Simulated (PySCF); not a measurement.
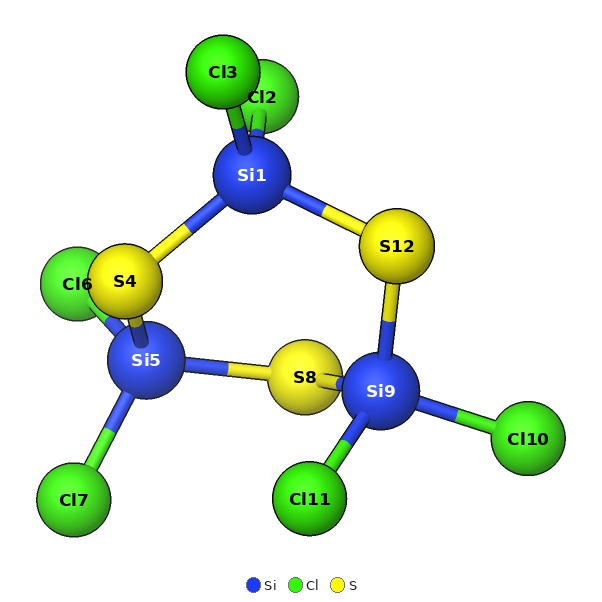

The computed structure is the end point of a PBE0-D3(BJ)/def2-SVP optimisation. No frequency run is at hand to confirm it as a minimum. Method: B3LYP/pcJ-1 indirect spin-spin coupling, non-relativistic, gas phase (PySCF 2.14.0). Isotopes: 33S, 29Si.

Give the spin–spin coupling constants of these pairs, with the number of bonds between them: Si1/S12, Si1/S4, S4/Si5, Si5/S8, S8/Si9, Si9/S12, Si1/Si5, Si1/Si9, Si5/Si9.

```json
{"pair": "Si1, S12", "bonds apart": "1", "J (Hz)": "39.9"}
{"pair": "Si1, S4", "bonds apart": "1", "J (Hz)": "41.2"}
{"pair": "S4, Si5", "bonds apart": "1", "J (Hz)": "40.0"}
{"pair": "Si5, S8", "bonds apart": "1", "J (Hz)": "40.3"}
{"pair": "S8, Si9", "bonds apart": "1", "J (Hz)": "41.3"}
{"pair": "Si9, S12", "bonds apart": "1", "J (Hz)": "39.9"}
{"pair": "Si1, Si5", "bonds apart": "2", "J (Hz)": "−1.8"}
{"pair": "Si1, Si9", "bonds apart": "2", "J (Hz)": "−1.9"}
{"pair": "Si5, Si9", "bonds apart": "2", "J (Hz)": "−1.8"}
```

Cost: the B3LYP/pcJ-1 indirect spin-spin coupling run behind this (12 atoms in its input) took 2.3 min on 2 threads of Intel Xeon Platinum 8488C, with a peak memory of 2.6 GiB. The host was shared with other jobs, which can slow a run.
